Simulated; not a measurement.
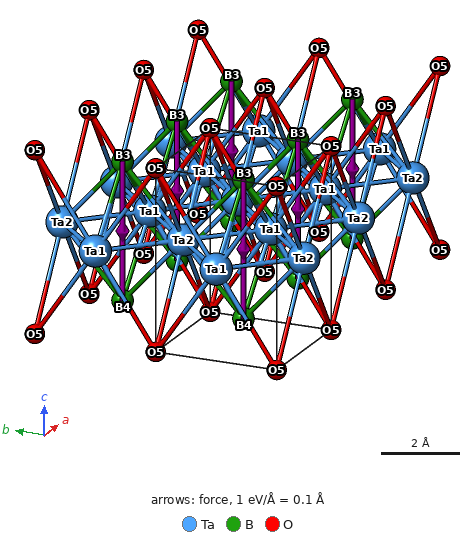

Starting geometry of crystalline Ta2B2O (a generated structure, set up in P4/mmm) (coarse preliminary run) with the computed forces as purple arrows. Style: ball-and-stick. Shown: the cell of the calculation, repeated 3 × 2 × 1 with one cell outlined, from a free direction.

Theory: DFT PBE, scalar-relativistic, plane waves, PAW.

Input
```yaml
crystal:
  lattice:
    - [3.43343475, 0.0, 0.0]
    - [0.0, 3.43343475, 0.0]
    - [0.0, 0.0, 5.04144736]
  atoms:
    - { symbol: Ta, position: [0.0, 0.5, 0.5] }
    - { symbol: Ta, position: [0.5, 0.0, 0.5] }
    - { symbol: B, position: [0.5, 0.5, 0.87813422] }
    - { symbol: B, position: [0.5, 0.5, 0.12186578] }
    - { symbol: O, position: [0.0, 0.0, 0.0] }
basis:
  ecutwfc: 420
kpoints:
  mp_grid: { grid: [6, 6, 4] }
hamiltonian:
  xc: pbe
scf:
  occupations: { method: gaussian, width: 0.1 }
  lower_state_search: "off"
output:
  forces: true
  stress: true
  eigenvalues: true
relax:
  adjacent_minimum: "off"
  f_tol: 0.04
  max_steps: 70
  cell: { stress_tol: 0.4 }
```

Launched with:
```bash
dft run input.yaml --threads 1 --pin off --max-ram 2560MiB --backend cpu --events-out ev --progress --plain --runs-dir out
```

Question: What follows when this structure is relaxed?

Answer: It isn't relaxed: the largest force vector, on B atoms, is 22.26 eV/Å. The atoms end up moving mostly along the starting forces (cosine between the two patterns 1.00). After 16 accepted moves (18 points after the start) the energy has fallen by 1906 meV per atom. The largest force component goes from 22 to 0.011 eV/Å. Pressure: 47.37 GPa at the start and 0.11 GPa at the end. At 2 points the geometry stayed and the basis and grid were re-selected for the new cell (energy shift of 67.1 meV per atom at most each time). The largest moves relative to the cell, 0.40 Å, are those of B3 and B4. B4 goes along +c. Ta and O stay in place. Cell: a = b 3.433 → 4.293 Å (+25.0 %), c 5.041 → 3.191 Å (−36.7 %). Volume −1.1 %. Among the contacts that change: B3–B4 3.813 → 1.604 Å, Ta1–Ta1 5.041 → 3.191 Å, Ta1–Ta2 2.428 → 3.035 Å, Ta1–O5 3.050 → 2.674 Å. New near contacts form: B3–B4 (3.81 → 1.60 Å). Bond angles that change, for instance: Ta1–B3–Ta1 84.0° → 139.0°, Ta1–B3–B4 138.0° → 110.5°, Ta1–B3–Ta2 56.5° → 83.0°. The space group stays P4/mmm (No. 123).

The PBE cell relaxation behind this (5 atoms in its input) took 46 s (wall time) on one thread of Arm Neoverse V2, with a peak memory of 0.35 GiB. The host was shared, and the program was a development build.
